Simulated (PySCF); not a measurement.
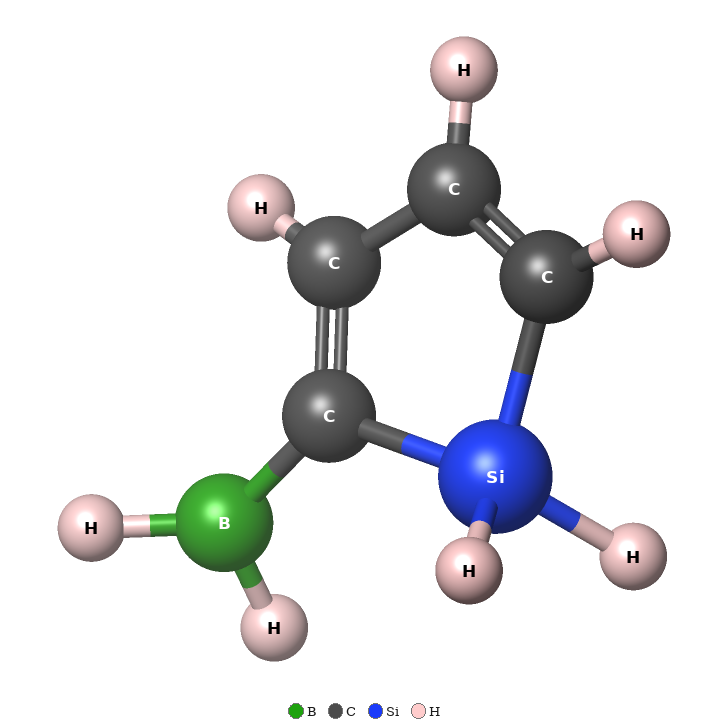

Geometry: a frame of a GFN2-xTB molecular-dynamics simulation, not a minimum. Properties computed with PBE0/pcSseg-1, gas phase (PySCF 2.14.0).

### Give the HOMO energy (Kohn–Sham orbital) at this level.

−6.76 eV.

### Give the LUMO energy (Kohn–Sham orbital) at this level.

−2.42 eV.

### Estimate the dipole moment.

1.25 D.

Run time: the PBE0/pcSseg-1 NMR shielding run behind this (13 atoms in its input) took 35 s of wall time on one thread (processor not recorded).
